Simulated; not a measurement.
# Electron bands of 1T-CdI₂ monolayer in an electric field

1T-CdI₂ monolayer, a = 4.244 Å in the plane. Computed with PBE (a plane-wave cutoff of 420 eV and 12 × 12 × 1 k-points). The field stands at right angles to the layer. Each panel has its zero at its own valence-band top.

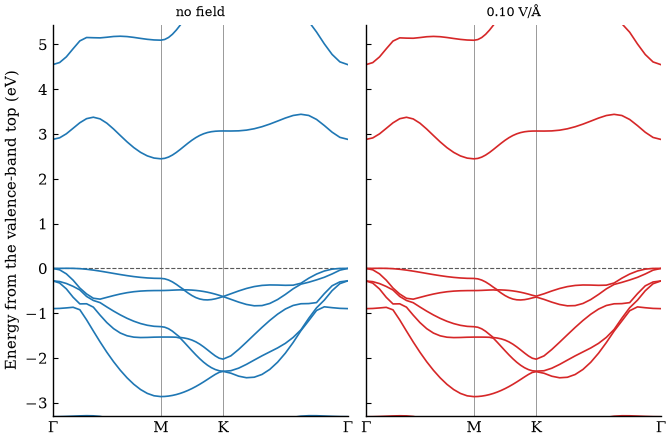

| field | gap on the path (eV) | smallest vertical gap (eV) | valence top | conduction bottom |
| --- | --- | --- | --- | --- |
| no field | 2.45 | 2.67 | between Γ and M (about 12 % of the way from Γ) | M |
| 0.10 V/Å | 2.44 | 2.67 | between Γ and M (about 12 % of the way from Γ) | M |

The gap on this path changes by less than 0.01 eV. PBE as a rule gives too small a gap, so the measured one is probably larger. Spin–orbit coupling is left out.

Wall times of the underlying runs (PBE-D3(BJ), CdI2, 3 atoms, k-mesh 12×12×1, cutoff 420 eV), all on 2 threads of Intel Xeon 6975P-C (Granite Rapids), shared host:

| run | wall time |
| --- | --- |
| SCF, bands and DOS | 15 s |
| SCF and bands | 19 s |
